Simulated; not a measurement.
# Run report: CsGdS₂, geometry relaxation (part 1 of 3)

CsGdS₂ (P1, 16 atoms in the cell), computed with DFT PBEsol+U, scalar-relativistic, plane waves, PAW, Ueff = 6 eV on Gd f, spin-polarised.

The structure was built on a prototype by a generator; it need not be a known phase. It belongs to a series of runs on one base structure; here: the perfect supercell shaken and relaxed. Figures and captions count atoms from 1; the log counts them from 0 in places.

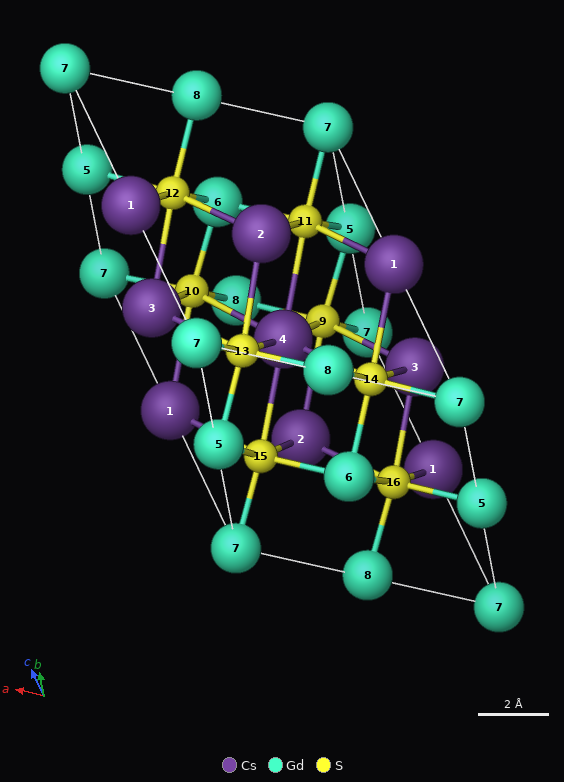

**Figure 1.** The starting structure (ball-and-stick view of the cell of the calculation, seen at an oblique angle; atoms are numbered from 1 in the order of the input). An atom can appear more than once, as a periodic image.

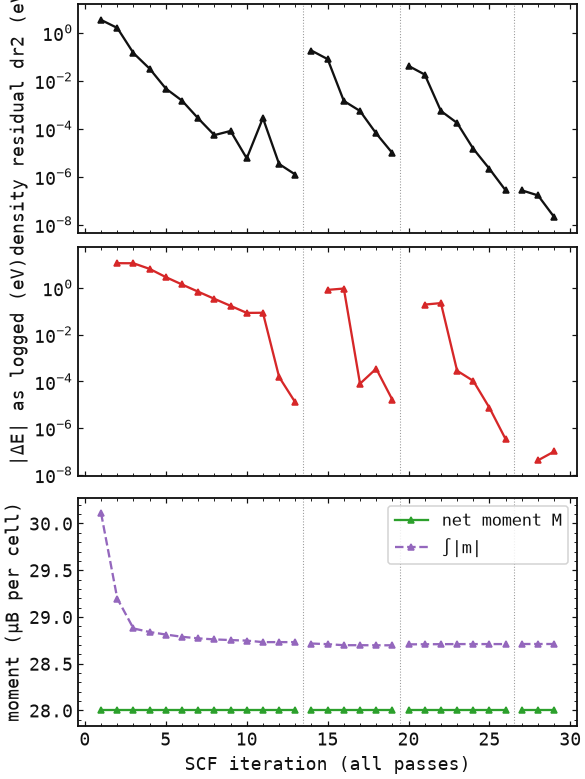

**Figure 2.** Convergence of the self-consistent field: density residual dr2, size of the energy change and magnetic moment against the SCF iteration. The dotted lines part the SCF passes of the relaxation: geometry steps, rejected trials and re-solves on a re-selected basis. The passes take 13, 6, 7 and 3 iterations. The net moment stays at 28.0 μB per cell.

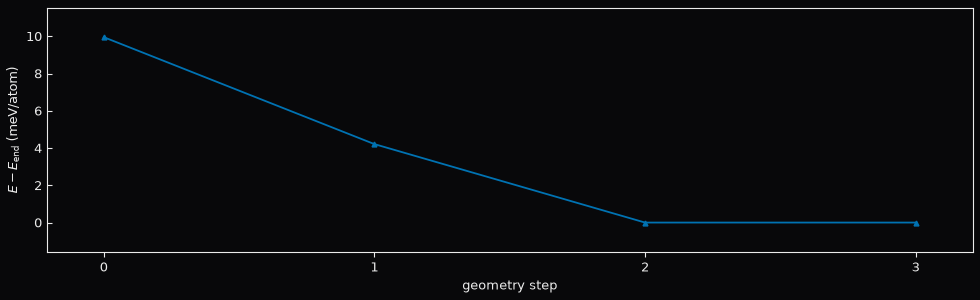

**Figure 3.** Progress of the relaxation, step by step (the first geometry is step 0 here and step 1 in the log).

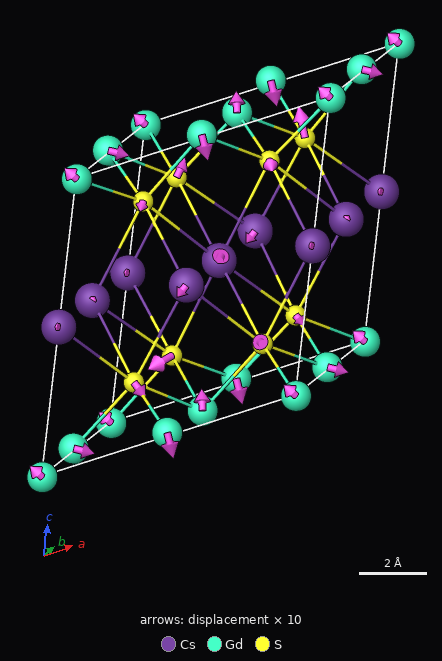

**Figure 4.** The starting structure with the displacements as pink arrows, magnified 10 times (ball-and-stick view of the cell of the calculation, seen slightly off an axis). S14 moves most: 0.11 Å. By element the largest moves are S 0.11 Å, Gd 0.08 Å, Cs 0.07 Å. The cell doesn't change. Distances before and after: Gd8–S14 2.651 → 2.779 Å, Cs2–S12 3.310 → 3.433 Å, Gd6–S10 2.675 → 2.779 Å, Gd6–S14 2.879 → 2.779 Å. Among the angles that change: S10–Cs4–S14 175.4° → 179.9°, Gd5–S12–Gd8 90.4° → 94.6°, S12–Gd8–S16 176.0° → 179.9°. The space group (tolerance 0.01 Å) goes from P1 (No. 1) to P2/c (No. 13). The energy falls by 10.0 meV per atom in 3 geometry steps. Largest force component: 0.63 eV/Å at the start, 0.0078 eV/Å at the end. (Atoms are counted from 1 in the order of the input.)

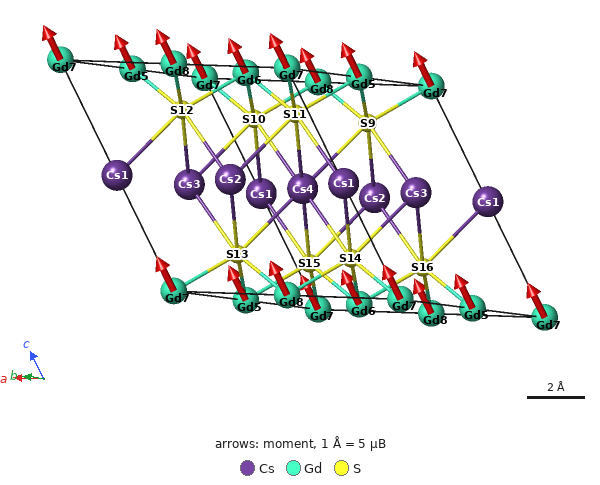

**Figure 5.** Magnetic moments of the sites as red arrows (ball-and-stick view of the cell of the calculation, seen at an oblique angle; atoms are numbered from 1 in the order of the input); small moments hardly show. The run is collinear, so the axis drawn is arbitrary. Site moments: all 4 Gd atoms (6.98 μB). They are counted near the atoms and needn't add up to the moment of the cell.

The input that produced these results follows, with the program's output.

The input:
```yaml
crystal:
  lattice:
    - [-8.1674796383, 0.0, 0.0]
    - [-4.0837398191, -7.0732448517, 0.0]
    - [-4.0837398191, -2.3577482839, 7.9368893306]
  atoms:
    - { symbol: Cs, position: [0.0006491122, -0.0013418942, 0.5005172907] }
    - { symbol: Cs, position: [0.5024818015, -0.0016164331, 0.5046134365] }
    - { symbol: Cs, position: [-0.0034180004, 0.5006286139, 0.4995492542] }
    - { symbol: Cs, position: [0.4983649443, 0.492821966, 0.4984534905] }
    - { symbol: Gd, position: [-0.0110934537, 0.5008022997, 0.0051304794], spin: 7.68 }
    - { symbol: Gd, position: [0.4997604965, 0.4999154444, -0.0069785172], spin: 7.68 }
    - { symbol: Gd, position: [1.0029890018, 0.0035325718, -0.0047723733], spin: 7.68 }
    - { symbol: Gd, position: [0.4951248083, -0.0041283224, 0.0116054181], spin: 7.68 }
    - { symbol: S, position: [0.2270558924, 0.2297572742, 0.8188000009] }
    - { symbol: S, position: [0.7233654812, 0.233618101, 0.8194916824] }
    - { symbol: S, position: [0.2236959713, 0.7297440526, 0.8095911416] }
    - { symbol: S, position: [0.7300879089, 0.7323050641, 0.8029345731] }
    - { symbol: S, position: [0.765352626, 0.7728447294, 0.1906233016] }
    - { symbol: S, position: [0.2774163281, 0.7777744361, 0.1880428121] }
    - { symbol: S, position: [0.7745315818, 0.263707374, 0.1849855245] }
    - { symbol: S, position: [0.2636599166, 0.272704672, 0.1933566797] }
basis:
  ecutwfc: 420
  xc_grid: 2
kpoints:
  mp_grid: { grid: [2, 2, 2], shift: [0.0, 0.0, 0.0] }
hamiltonian:
  xc: pbesol
  hubbard: { sites: [{ species: Gd, l: f, u_eff: 6.0 }] }
scf:
  occupations: { method: gaussian, width: 0.02 }
  lower_state_search: "off"
output:
  forces: true
  stress: false
  eigenvalues: true
  populations: true
  hubbard: { sites: [{ species: Gd, l: f }] }
magnetization:
  spin_polarized: true
relax:
  adjacent_minimum: "off"
  f_tol: 0.03
  max_steps: 25
```

Launch command:
```bash
dft run input.yaml --threads 8 --pin off --max-ram 14336MiB --backend cpu --events-out ev --progress --plain --runs-dir out
```

Log:
```
Cs: projections on atomic orbitals take those of the free atom [Kr 4d10] 5s2 5p6 6s1, of charge +0.00 (hamiltonian.pseudopotentials.projection_atoms); the dataset's partial waves leave at most 8.5e-6 of an orbital's norm unspanned inside its sphere
Gd: projections on atomic orbitals take those of the free atom [Kr 4d10] 4f7 5s2 5p6 5d1 6s2, of charge +0.00 (hamiltonian.pseudopotentials.projection_atoms); the dataset's partial waves leave at most 2.5e-4 of an orbital's norm unspanned inside its sphere
S: projections on atomic orbitals take those of the free atom [Ne] 3s2 3p4, of charge +0.00 (hamiltonian.pseudopotentials.projection_atoms); the dataset's partial waves leave at most 1.6e-7 of an orbital's norm unspanned inside its sphere
Engine: dft, x86_64-unknown-linux-gnu
Pseudopotentials: kind: paw
Pseudopotential: Cs, paw, valence charge 9, recommended cutoff 420 eV (normal), Cs.paw
Pseudopotential: Gd, paw, valence charge 18, recommended cutoff 420 eV (normal), Gd.paw
Pseudopotential: S, paw, valence charge 6, recommended cutoff 420 eV (normal), S.paw
Functional definition: PBEsol
  exchange = pbesol_x
  correlation = pbesol_c
Crystal: 16 atoms, lattice volume = 458.519 Å³
Basis set: ecut = 420 eV, 9027 PW (Γ), exchange–correlation on 120×120×128 points (8 copies of the dense FFT grid, shifted against one another)
Bands: 113, of which v1, the nominal top of the filled ones, is band 78 counted from 1 (77 counted from 0)
Symmetry: 1 space group operations
Space group: P1 (ITA 1), of the structure as read, at distance tolerance 7.7e-5 Å
Magnetic group: BNS 1.1 (UNI 1), of the structure as read, at distance tolerance 7.7e-5 Å
k-points: 8
Non-local potential: Cs, projectors of the file, l = 0: 3, l = 1: 2, l = 2: 2, l = 3: 2
Non-local potential: Gd, projectors of the file, l = 0: 3, l = 1: 2, l = 2: 2, l = 3: 3
Non-local potential: S, projectors of the file, l = 0: 2, l = 1: 2, l = 2: 2
PAW form: soft (Blöchl's): semilocal exchange-correlation on the pseudo side does not see the compensation charge
PAW frozen core: Cs, regenerated for the run's functional, and the local potential with it (the file was generated under x = pbe(κ = 0.804, μ = 0.2195149727645171), c = pbe(β = 0.06672455060314922))
PAW frozen core: Gd, regenerated for the run's functional, and the local potential with it (the file was generated under x = pbe(κ = 0.804, μ = 0.2195149727645171), c = pbe(β = 0.06672455060314922))
PAW frozen core: S, regenerated for the run's functional, and the local potential with it (the file was generated under x = pbe(κ = 0.804, μ = 0.2195149727645171), c = pbe(β = 0.06672455060314922))
PAW one-centre angular grid: Cs, 194 points (default); XC on 64 Gauss nodes
PAW one-centre angular grid: Gd, 590 points (default); XC on 64 Gauss nodes
PAW one-centre angular grid: S, 110 points (default); XC on 64 Gauss nodes
Initial density: superposition of atomic densities (chi_scale 0.1, normalization cell, long waves kept (reshape's long-wave potential 0.10 eV rms))
Starting moments: Σ|m| = 30.72 μB on 4 of 16 sites
Initial wavefunctions: pseudopotential atomic-orbital guess
Functional: x = pbesol(κ = 0.804, μ = 0.12345679012345678), c = pbesol(β = 0.046)
iter 1 solved again at ethr=2.15e-3 eV; its pass at ethr=3.10e-3 eV (dr2=3.36e0 eV) is discarded
SCF iter   1: F=—  HF=-66351.066621 eV  |F-HF|=—  |Δ(HF+E_count)|=         —  Δρ=1.44e-1 (↑1.24e-1 ↓1.44e-1)  dr2=3.45e0  dr2_m=7.52e1  M=28.000 μB ∫|m|=30.109 μB  β_m=1.00  ethr=2.15e-3  ⟨swp⟩=2.1  Hψ=10241  notcnv=0  defer=1
preconditioner: auto → Resta (q_TF=auto, 2.280 Å⁻¹)  ε∞=4.4  [insulator: Δε(μ)=1.284 eV  Ē_g=10.568 eV  σ=0.020 eV  W_gap=1.00  n_scr=88 (ndim 8)  ℏωp=19.6 eV  f_vac=0.000  D(μ)=0.00/eV (n_scr^D=0)  ε∞_Penn≈4.4]
spin=Collinear: Resta preconditioning applied to the charge; magnetization (m = ρ↑ − ρ↓) channel mixes plain (no charge-response kernel on spin).
SCF iter   2: F=—  HF=-66339.443366 eV  |F-HF|=—  |Δ(HF+E_count)|=    1.16e1  Δρ=1.70e-2 (↑9.58e-3 ↓1.70e-2)  dr2=1.60e0  dr2_m=3.86e-1  M=28.000 μB ∫|m|=29.197 μB  β_m=1.00  ethr=2.15e-3  ⟨swp⟩=3.7  Hψ=4639  notcnv=0  defer=79
SCF iter   3: F=—  HF=-66350.939291 eV  |F-HF|=—  |Δ(HF+E_count)|=    1.15e1  Δρ=2.71e-3 (↑2.71e-3 ↓2.64e-3)  dr2=1.43e-1  dr2_m=1.71e-3  M=28.000 μB ∫|m|=28.877 μB  β_m=0.30  ethr=1.02e-3  ⟨swp⟩=3.0  Hψ=3411  notcnv=0  defer=265
SCF iter   4: F=—  HF=-66357.535463 eV  |F-HF|=—  |Δ(HF+E_count)|=    6.60e0  Δρ=1.72e-3 (↑1.57e-3 ↓1.72e-3)  dr2=3.20e-2  dr2_m=5.01e-3  M=28.000 μB ∫|m|=28.839 μB  β_m=0.30  ethr=9.19e-5  ⟨swp⟩=4.1  Hψ=4188  notcnv=0  defer=269
SCF iter   5: F=—  HF=-66360.477159 eV  |F-HF|=—  |Δ(HF+E_count)|=    2.94e0  Δρ=1.57e-3 (↑1.57e-3 ↓1.57e-3)  dr2=4.75e-3  dr2_m=8.59e-3  M=28.000 μB ∫|m|=28.812 μB  β_m=0.30  ethr=2.05e-5  ⟨swp⟩=4.0  Hψ=3821  notcnv=0  defer=269
SCF iter   6: F=—  HF=-66361.895054 eV  |F-HF|=—  |Δ(HF+E_count)|=    1.42e0  Δρ=1.54e-3 (↑1.25e-3 ↓1.54e-3)  dr2=1.49e-3  dr2_m=7.76e-3  M=28.000 μB ∫|m|=28.788 μB  β_m=0.30  ethr=3.04e-6  ⟨swp⟩=2.7  Hψ=3519  notcnv=0  defer=269
SCF iter   7: F=—  HF=-66362.592832 eV  |F-HF|=—  |Δ(HF+E_count)|=   6.98e-1  Δρ=1.35e-3 (↑1.35e-3 ↓1.19e-3)  dr2=2.72e-4  dr2_m=6.76e-3  M=28.000 μB ∫|m|=28.771 μB  β_m=0.30  ethr=9.57e-7  ⟨swp⟩=3.7  Hψ=3642  notcnv=0  defer=270
SCF iter   8: F=—  HF=-66362.939305 eV  |F-HF|=—  |Δ(HF+E_count)|=   3.46e-1  Δρ=1.09e-3 (↑1.03e-3 ↓1.09e-3)  dr2=5.45e-5  dr2_m=4.70e-3  M=28.000 μB ∫|m|=28.760 μB  β_m=0.30  ethr=1.74e-7  ⟨swp⟩=3.4  Hψ=4020  notcnv=0  defer=268
SCF iter   9: F=—  HF=-66363.112602 eV  |F-HF|=—  |Δ(HF+E_count)|=   1.73e-1  Δρ=9.83e-4 (↑9.83e-4 ↓8.55e-4)  dr2=8.13e-5  dr2_m=3.54e-3  M=28.000 μB ∫|m|=28.753 μB  β_m=0.30  ethr=1.44e-8  ⟨swp⟩=16.1  Hψ=13290  notcnv=0
Mixer restart at iter 9: flushing history
spin-set hold released at iteration 9 (site moments contracting): the magnetisation degrees of freedom join the quasi-Newton model from the next iteration; the mixer history was flushed
SCF iter  10: F=—  HF=-66363.199005 eV  |F-HF|=—  |Δ(HF+E_count)|=   8.64e-2  Δρ=7.46e-4 (↑7.46e-4 ↓7.27e-4)  dr2=5.87e-6  dr2_m=2.28e-3  M=28.000 μB ∫|m|=28.747 μB  β_m=0.65  ethr=1.44e-8  ⟨swp⟩=6.3  Hψ=8933  notcnv=0
SCF iter  11: F=—  HF=-66363.286466 eV  |F-HF|=—  |Δ(HF+E_count)|=   8.75e-2  Δρ=3.15e-4 (↑3.15e-4 ↓7.80e-5)  dr2=2.79e-4  dr2_m=1.57e-4  M=28.000 μB ∫|m|=28.731 μB  β_m=0.62  ethr=3.76e-9  ⟨swp⟩=10.7  Hψ=10607  notcnv=0
SCF iter  12: F=—  HF=-66363.286309 eV  |F-HF|=—  |Δ(HF+E_count)|=   1.56e-4  Δρ=8.48e-5 (↑7.32e-5 ↓8.48e-5)  dr2=3.41e-6  dr2_m=2.57e-5  M=28.000 μB ∫|m|=28.731 μB  β_m=0.68  ethr=3.76e-9  ⟨swp⟩=4.2  Hψ=4521  notcnv=0  defer=10
SCF iter  13: F=-66363.286323 eV  HF=-66363.286322 eV  |F-HF|=1.23e-6  |Δ(HF+E_count)|=   1.28e-5  Δρ=3.69e-5 (↑3.69e-5 ↓2.37e-5)  dr2=1.24e-6  dr2_m=3.71e-6  M=28.000 μB ∫|m|=28.731 μB  ethr=2.19e-9  ⟨swp⟩=7.9  Hψ=7139  notcnv=0
SCF 1 converged in 13 iterations: F = -66363.286323 eV  dr2 = 1.24e-6
  greatest PAW one-centre occupation: 0.998 electrons in one spin orbital (limit 2), on the Gd atom at site 7 (counted from 0), in its partial waves of l = 0
relax step   1: F+E_penalty+E_count = -66363.28632338 eV  Δ(F+E_penalty+E_count) = +0.000e0 eV  max|allowed force component| = 6.317e-1 eV/Å  Δτ_max = 0.0000 Å  (13 SCF iters, dr2 threshold 2.25e-5 eV, accepted)
Initial density: handed on by an earlier stage of this run
Starting moments: Σ|m| = 30.72 μB on 4 of 16 sites; this step starts from the density that it was given
Initial wavefunctions: those handed on with the density
iter 1 solved again at ethr=1.16e-4 eV; its pass at ethr=3.10e-3 eV (dr2=1.81e-1 eV) is discarded
```

Cost: the PBEsol+U relaxation behind this (16 atoms in its input) took 15 s of wall time on 8 threads of AMD EPYC 9R45 (Zen 5), with a peak memory of 2.6 GiB. The host was shared with other jobs. The program was a development build.
